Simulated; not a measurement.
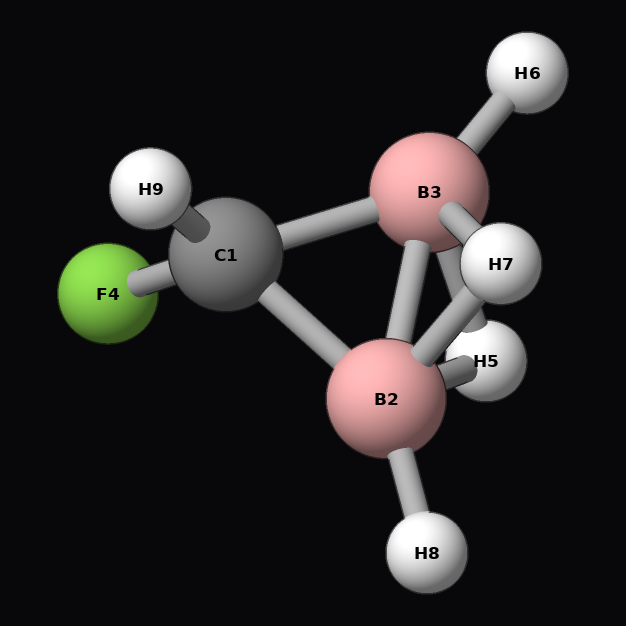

The questions are on Mulliken charges. Computed geometry: PBE-D4/def2-SVP optimisation. No frequency run is at hand to confirm it as a minimum. Level of theory: RKS PBE-D4/def2-SVP.

> Which atom carries the highest charge (most positive or least negative)?

C1 (0.25 e).

> And the lowest?

F4 (−0.24 e).

List the Mulliken charges.

```
atom  value (e)
  C1       0.25
  B2      −0.14
  B3      −0.14
  F4      −0.24
  H5       0.08
  H6       0.04
  H7       0.07
  H8       0.04
  H9       0.04
```

Mulliken values depend strongly on the basis set and can even reverse the polarity of a bond.

The run behind this (9 atoms in its input) took 42 s of wall time on 2 threads of Arm Neoverse V1. The host was shared, so the time is rough. The program was a development build.
